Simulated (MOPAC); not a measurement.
# Mg4H4Cl4O4 ((ClMg-mu3-OH)4 cubane): AM1 (COSMO dichloromethane)

Aim: the energy difference between two shapes of Mg4H4Cl4O4 ((ClMg-mu3-OH)4 cubane) at AM1 (COSMO dichloromethane), from 2 runs. 

The results are computed with MOPAC 23.2.5.

4 further runs of the same task are left out: 3 that didn't finish, 1 set aside as unsound or not needed.

**1. The system as given**

Mg4H4Cl4O4 has 16 atoms, charge 0, and is taken as a singlet. Geometry: a GFN2-xTB relaxation, a rough one for these elements and not checked as a minimum.

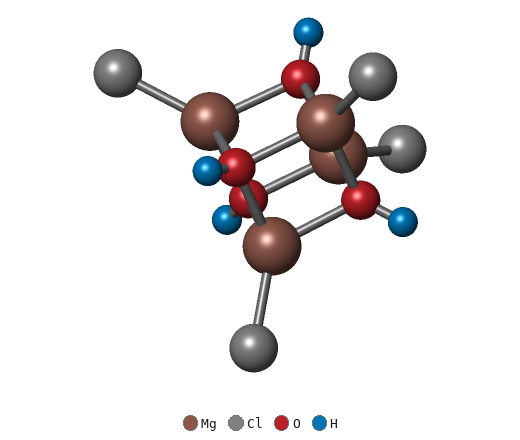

Viewed from a chosen angle; magnesium brown, chlorine grey, oxygen red, hydrogen blue.

**2. A single-point energy at AM1 (COSMO dichloromethane)**

The input, mol.xyz:

```xyz
16
AM1 energy
Mg    -0.817880     1.397060    -0.681440
Cl    -1.818280     3.076230    -1.492330
O      1.129970     0.980830    -0.816250
Mg     1.227670     0.535720     1.130850
Cl     2.719190     1.199100     2.481740
O     -0.733460     0.895840     1.251220
Mg    -1.168480    -1.008080     0.835800
Cl    -2.539100    -2.246520     1.867860
O     -1.196720    -0.520240    -1.098860
Mg     0.753220    -0.922700    -1.288640
Cl     1.657330    -2.037540    -2.841490
O      0.793510    -1.353420     0.658380
H      1.770220     1.534700    -1.274760
H     -1.145930     1.403250     1.957810
H     -1.868490    -0.812960    -1.723120
H      1.237240    -2.121270     1.033230
```

The input, calc.mop:

```
AM1 EPS=8.93 DISP SINGLET BONDS 1SCF THREADS=1 AUX(PRECISION=6)
AM1 energy

Mg -0.81788 1  1.39706 1 -0.68144 1
Cl -1.81828 1  3.07623 1 -1.49233 1
O   1.12997 1  0.98083 1 -0.81625 1
Mg  1.22767 1  0.53572 1  1.13085 1
Cl  2.71919 1  1.19910 1  2.48174 1
O  -0.73346 1  0.89584 1  1.25122 1
Mg -1.16848 1 -1.00808 1  0.83580 1
Cl -2.53910 1 -2.24652 1  1.86786 1
O  -1.19672 1 -0.52024 1 -1.09886 1
Mg  0.75322 1 -0.92270 1 -1.28864 1
Cl  1.65733 1 -2.03754 1 -2.84149 1
O   0.79351 1 -1.35342 1  0.65838 1
H   1.77022 1  1.53470 1 -1.27476 1
H  -1.14593 1  1.40325 1  1.95781 1
H  -1.86849 1 -0.81296 1 -1.72312 1
H   1.23724 1 -2.12127 1  1.03323 1
```

The run is started by

```console
$ obabel mol.xyz -omop -xk "AM1 EPS=8.93 DISP SINGLET BONDS 1SCF THREADS=1 AUX(PRECISION=6)" -O calc.mop
$ mopac calc.mop
```

calc.out:

```text
MOPAC v23.2.5
AM1 CALCULATION RESULTS
[...]
           Empirical Formula: H4 O4 Mg4 Cl4  =    16 atoms
      MOLECULAR POINT GROUP   :   C1
[...]
     SCF FIELD WAS ACHIEVED
[...]
                              SUM =       -543.30519 KCAL/MOL = FINAL HEAT OF FORMATION
          VAN DER WAALS AREA      =        256.59 SQUARE ANGSTROMS
          TOTAL ENERGY            =      -2943.42669 EV
          ELECTRONIC ENERGY       =      -3665.64419 EV
          CORE-CORE REPULSION     =        722.21750 EV
          DIELECTRIC ENERGY       =         -1.81030 EV
          COSMO AREA              =        256.59 SQUARE ANGSTROMS
          COSMO VOLUME            =        267.72 CUBIC ANGSTROMS
          IONIZATION POTENTIAL    =         11.086340 EV
          HOMO LUMO ENERGIES (EV) =        -11.086  0.822
          NO. OF FILLED LEVELS    =         32
[...]
                             CARTESIAN COORDINATES
   1   Mg       -0.817880000     1.397060000    -0.681440000
   2   Cl       -1.818280000     3.076230000    -1.492330000
   3    O        1.129970000     0.980830000    -0.816250000
   4   Mg        1.227670000     0.535720000     1.130850000
   5   Cl        2.719190000     1.199100000     2.481740000
   6    O       -0.733460000     0.895840000     1.251220000
   7   Mg       -1.168480000    -1.008080000     0.835800000
   8   Cl       -2.539100000    -2.246520000     1.867860000
   9    O       -1.196720000    -0.520240000    -1.098860000
  10   Mg        0.753220000    -0.922700000    -1.288640000
  11   Cl        1.657330000    -2.037540000    -2.841490000
  12    O        0.793510000    -1.353420000     0.658380000
  13    H        1.770220000     1.534700000    -1.274760000
[...]
              NET ATOMIC CHARGES AND DIPOLE CONTRIBUTIONS
  ATOM NO.   TYPE          CHARGE      No. of ELECS.   s-Pop       p-Pop
    1         Mg           0.794701        1.2053     0.40174     0.80356
    2         Cl          -0.527934        7.5279     1.96431     5.56362
    3          O          -0.566615        6.5666     1.71166     4.85495
    4         Mg           0.795807        1.2042     0.40138     0.80281
    5         Cl          -0.528912        7.5289     1.96449     5.56442
    6          O          -0.566531        6.5665     1.71159     4.85494
    7         Mg           0.794730        1.2053     0.40167     0.80360
    8         Cl          -0.527940        7.5279     1.96431     5.56363
    9          O          -0.566806        6.5668     1.71172     4.85508
   10         Mg           0.794190        1.2058     0.40180     0.80401
   11         Cl          -0.527509        7.5275     1.96422     5.56329
   12          O          -0.566233        6.5662     1.71144     4.85479
[...]
 DIPOLE           X         Y         Z       TOTAL
 POINT-CHG.    -0.065     0.020    -0.054     0.087
 HYBRID        -0.015     0.010    -0.009     0.020
 SUM           -0.079     0.030    -0.063     0.106
[...]
 * JOB ENDED NORMALLY *
[...]
```

It took 0.06 s on 1 thread of Arm Neoverse N1, shared host.

**3. The distorted shape, same level**

The input, mol.xyz:

```xyz
16
Cl4H4Mg4O4 charge 0
Mg    -0.843180     1.377298    -0.724825
Cl    -1.728684     2.984146    -1.518894
O      1.138250     0.825202    -0.867778
Mg     1.204795     0.503334     1.075889
Cl     2.549259     1.174103     2.447069
O     -0.749354     0.888983     1.324707
Mg    -1.186353    -1.100293     0.665769
Cl    -2.476957    -2.215959     2.097152
O     -1.060079    -0.524397    -0.894367
Mg     0.627492    -0.885078    -1.286396
Cl     1.587215    -2.191268    -2.783634
O      0.747239    -1.348783     0.565019
H      1.623944     1.293895    -1.219875
H     -1.126457     1.352564     1.864514
H     -1.942790    -0.832002    -1.626558
H      1.302537    -2.029679     1.033265
```

The input, run.mop:

```
BONDS 1SCF EPS=8.93 DISP AM1 AUX(PRECISION=6) T=10M THREADS=1
Cl4H4Mg4O4 charge 0

Mg -0.84318 1  1.37730 1 -0.72483 1
Cl -1.72868 1  2.98415 1 -1.51889 1
O   1.13825 1  0.82520 1 -0.86778 1
Mg  1.20480 1  0.50333 1  1.07589 1
Cl  2.54926 1  1.17410 1  2.44707 1
O  -0.74935 1  0.88898 1  1.32471 1
Mg -1.18635 1 -1.10029 1  0.66577 1
Cl -2.47696 1 -2.21596 1  2.09715 1
O  -1.06008 1 -0.52440 1 -0.89437 1
Mg  0.62749 1 -0.88508 1 -1.28640 1
Cl  1.58722 1 -2.19127 1 -2.78363 1
O   0.74724 1 -1.34878 1  0.56502 1
H   1.62394 1  1.29390 1 -1.21988 1
H  -1.12646 1  1.35256 1  1.86451 1
H  -1.94279 1 -0.83200 1 -1.62656 1
H   1.30254 1 -2.02968 1  1.03327 1
```

The run is started by

```console
$ obabel mol.xyz -omop -xk "BONDS 1SCF EPS=8.93 DISP AM1 AUX(PRECISION=6) T=10M THREADS=1" -O run.mop
$ mopac run.mop
```

run.out (excerpt; [...] marks lines left out):

```text
MOPAC v23.2.5
AM1 CALCULATION RESULTS
[...]
           Empirical Formula: H4 O4 Mg4 Cl4  =    16 atoms
      MOLECULAR POINT GROUP   :   C1
[...]
     SCF FIELD WAS ACHIEVED
[...]
                              SUM =       -425.23835 KCAL/MOL = FINAL HEAT OF FORMATION
          VAN DER WAALS AREA      =        249.94 SQUARE ANGSTROMS
          TOTAL ENERGY            =      -2938.30683 EV
          ELECTRONIC ENERGY       =      -3762.48543 EV
          CORE-CORE REPULSION     =        824.17860 EV
          DIELECTRIC ENERGY       =         -2.14016 EV
          COSMO AREA              =        249.94 SQUARE ANGSTROMS
          COSMO VOLUME            =        261.99 CUBIC ANGSTROMS
          IONIZATION POTENTIAL    =         10.885319 EV
          HOMO LUMO ENERGIES (EV) =        -10.885  0.808
          NO. OF FILLED LEVELS    =         32
[...]
                             CARTESIAN COORDINATES
   1   Mg       -0.843180000     1.377300000    -0.724830000
   2   Cl       -1.728680000     2.984150000    -1.518890000
[...]
              NET ATOMIC CHARGES AND DIPOLE CONTRIBUTIONS
  ATOM NO.   TYPE          CHARGE      No. of ELECS.   s-Pop       p-Pop
    1         Mg           0.800664        1.1993     0.39526     0.80407
    2         Cl          -0.489651        7.4897     1.95625     5.53340
    3          O          -0.528573        6.5286     1.66332     4.86526
    4         Mg           0.771876        1.2281     0.40288     0.82525
    5         Cl          -0.512139        7.5121     1.95873     5.55341
    6          O          -0.579744        6.5797     1.70426     4.87549
    7         Mg           0.809038        1.1910     0.38893     0.80203
    8         Cl          -0.571312        7.5713     1.97106     5.60026
    9          O          -0.567423        6.5674     1.70138     4.86605
   10         Mg           0.790767        1.2092     0.38427     0.82497
   11         Cl          -0.576239        7.5762     1.96989     5.60635
   12          O          -0.563009        6.5630     1.71398     4.84902
[...]
 DIPOLE           X         Y         Z       TOTAL
 POINT-CHG.    -2.035     0.868    -3.140     3.841
 HYBRID        -0.134     0.180    -0.447     0.500
 SUM           -2.169     1.048    -3.588     4.321
[...]
 * JOB ENDED NORMALLY *
[...]
```

Wall time 0.06 s (1 thread of Arm Neoverse N1, shared host).

**4. Results**

At AM1 (COSMO dichloromethane):

| quantity | value |
| --- | --- |
| first shape: total energy | -108.16894 Eh |
| first shape: dipole moment | 0.11 D |
| first shape: HOMO energy | -11.09 eV |
| first shape: LUMO energy | 0.82 eV |
| first shape: HOMO–LUMO gap | 11.91 eV |
| first shape: heat of formation | -543.3 kcal/mol |
| distorted shape: total energy | -107.98078 Eh |
| distorted shape: dipole moment | 4.32 D |
| distorted shape: HOMO energy | -10.88 eV |
| distorted shape: LUMO energy | 0.81 eV |
| distorted shape: HOMO–LUMO gap | 11.69 eV |
| distorted shape: heat of formation | -425.2 kcal/mol |
| energy change with the atoms displaced | 5.120 eV |

What this shows: With the atoms displaced the energy rises by 5.12 eV (494 kJ/mol). The first shape isn't relaxed at this level, so the change isn't measured from a minimum.
